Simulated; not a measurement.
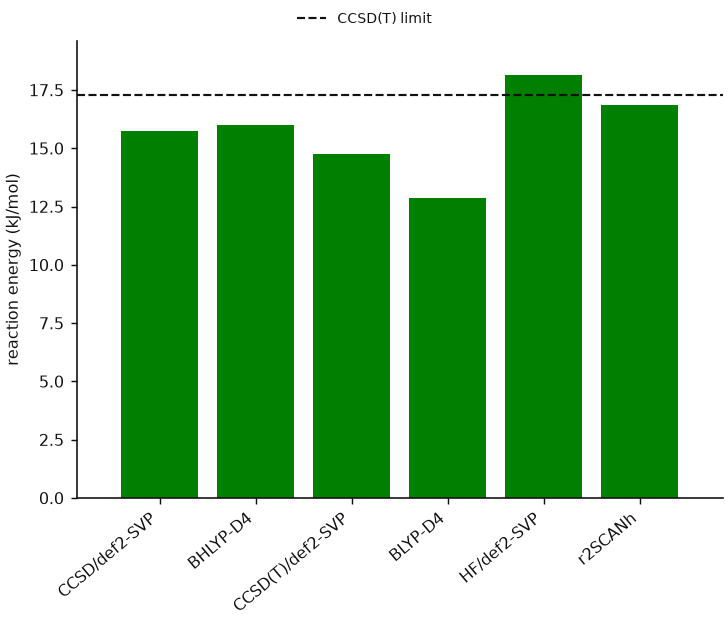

Electronic reaction energy of C₂H₆ClGeN (C[N](C)[Ge][Cl]) [singlet] + SnSiH₃OCl ([SiH3][O][Sn][Cl]) [singlet] → GeSiH₃OCl ([SiH3][O][Ge][Cl]) [singlet] + C₂H₆ClNSn (C[N](C)[Sn][Cl]) [singlet] (SMILES in brackets) at several levels (functionals in def2-TZVPP unless a basis is named), isolated molecules at PBE0-D4 triple-zeta geometries, minima by their frequencies, no zero-point or thermal terms. The line is frozen-core CCSD(T) at the basis limit (MP2 extrapolated from triple and quadruple zeta, plus CCSD(T) less MP2 in a smaller set). No dispersion term is added to r2SCANh. The distance of CCSD/def2-SVP, CCSD(T)/def2-SVP and HF/def2-SVP to the limit includes basis error. Core potentials past Kr.

What range do the values span, the line included?

From 12.9 kJ/mol (BLYP-D4) to 18.1 kJ/mol (HF/def2-SVP).

What do zero-point energy and temperature add?

Zero-point change −0.6 kJ/mol; at 298.15 K and 1 bar the CCSD(T) limit plus thermal terms gives an enthalpy of reaction of 16.6 and a free energy of 17.5 kJ/mol (harmonic PBE0-D4 modes, ideal gas).

Known limits of this run: no scalar relativity up to krypton; outer-core shells are correlated without core-valence functions, which makes the correlated values less sure; spin-orbit coupling is left out, and with Sn it can shift these values; one conformer of each flexible molecule.
